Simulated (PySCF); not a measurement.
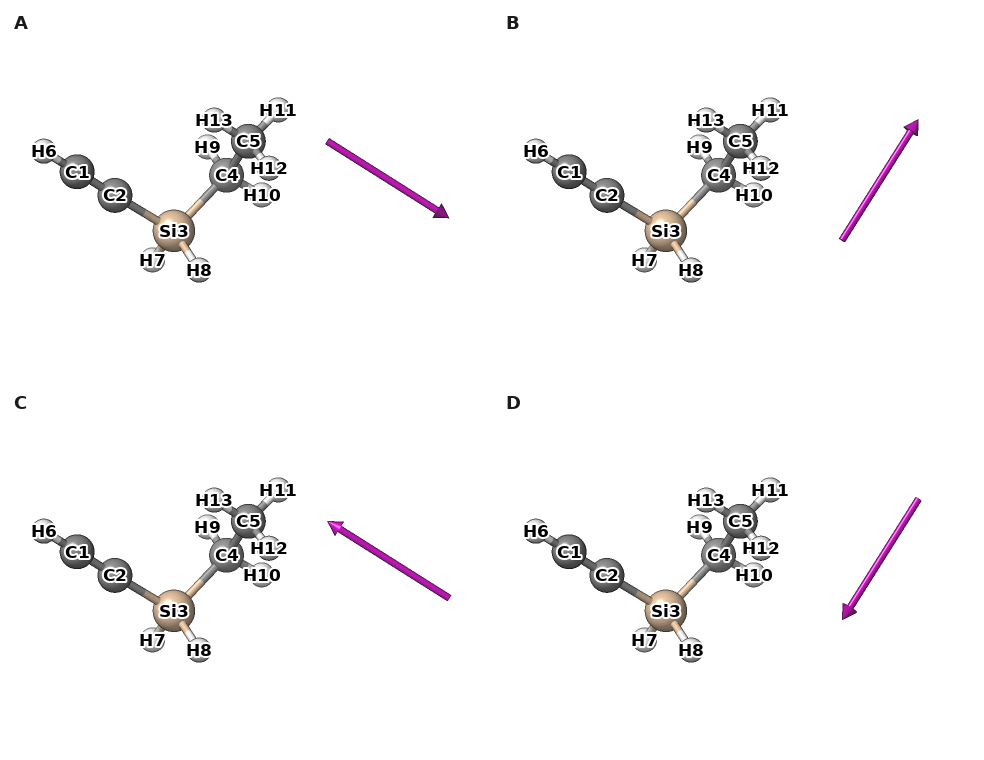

The same molecule four times, each with an arrow. The computed structure is the end point of a GFN2-xTB optimisation. No frequency run is at hand to confirm it as a minimum. Level of theory: PBE0/pcSseg-1, gas phase (PySCF 2.14.0).

### Which arrow points along the dipole moment, from the negative to the positive end?

B. The dipole moment is 0.63 D; it points from the side of H7, H8 to the side of H11 (the outermost atoms at the two ends).

The geometry is semi-empirical. Around Si such bond lengths and angles can be off by a tenth of an ångström or more and by several degrees, and values that hang on the shape move with them.

The PBE0/pcSseg-1 NMR shielding run behind this (13 atoms in its input) took 15 s of wall time on one thread of Arm Neoverse V2, with a peak memory of 0.65 GiB. The host was shared, so the time is rough.
